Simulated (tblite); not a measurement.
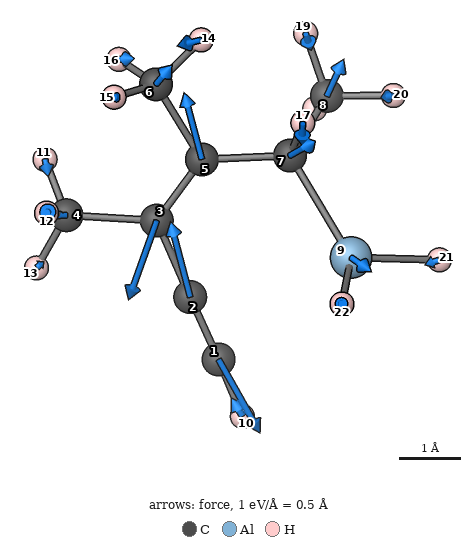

Starting geometry of C$_{8}$H$_{13}$Al with the computed forces as blue arrows. The picture is a ball-and-stick view, seen face on.

Theory: GFN2-xTB geometry optimisation, gas phase (tblite). 

### What follows when this structure is relaxed?

It isn't relaxed: the largest force vector, on a C atom, is 3.03 eV/Å. The final displacements have little in common with the starting forces (cosine between the two patterns 0.06). The atom that moves furthest after the best rigid fit is an H atom (1.58 Å). Largest moves by element: H 1.58 Å, C 1.08 Å, Al 0.66 Å. Some distances before and after: Al–C 3.083 → 2.171 Å, Al–C 2.913 → 2.431 Å, Al–C 3.315 → 2.872 Å, Al–C 1.970 → 2.176 Å. New bonds form: Al–C (3.08 → 2.17 Å). Among the angles between lasting bonds that change: C–C–H 178.2° → 139.2°, C–C–Al 118.4° → 94.2°, C–C–C 178.6° → 155.9°. Among other motions, torsion angles change about Al–C by about 30°. The energy falls by 90.5 kJ/mol in 220 geometry steps.

Run time: the GFN2-xTB geometry optimisation behind this (22 atoms in its input) took 2.2 s (wall time) on one thread of Arm Neoverse V1, with a peak memory of 0.18 GiB. The host was shared with other jobs, which can slow a run.
